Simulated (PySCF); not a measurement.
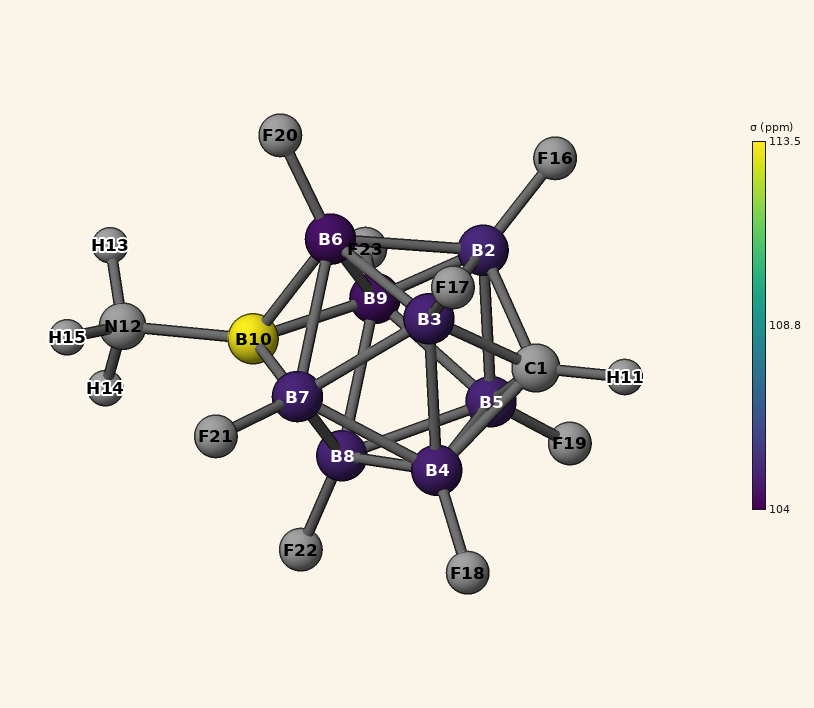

Atoms are coloured by their isotropic NMR shieldings (B only, the others grey). The geometry was computed by an optimisation with GFN2-xTB. No frequency run is at hand to confirm it as a minimum. Method: GIAO B97-D/pcSseg-1 NMR shielding, non-relativistic, gas phase (PySCF 2.14.0).

Which B atom is the most shielded (lowest chemical shift)?

B10 (113.3 ppm).

Which B atom is the least shielded (highest chemical shift)?

B6, B9 (104.5 ppm).

How wide is the range of B shifts?

8.8 ppm.

Give the isotropic NMR shieldings of the B atoms atom by atom.

```
atom  σ (ppm)
  B2    105.1
  B3    105.0
  B4    104.9
  B5    105.0
  B6    104.5
  B7    105.0
  B8    105.0
  B9    104.5
 B10    113.3
```

The geometry is semi-empirical. Around B such bond lengths and angles can be off by a tenth of an ångström or more and by several degrees, and values that hang on the shape move with them.

Cost: the B97-D/pcSseg-1 NMR shielding run behind this (23 atoms in its input) took 52 s of wall time on one thread of Intel Xeon Platinum 8259CL, with a peak memory of 0.63 GiB. The host was shared with other jobs.
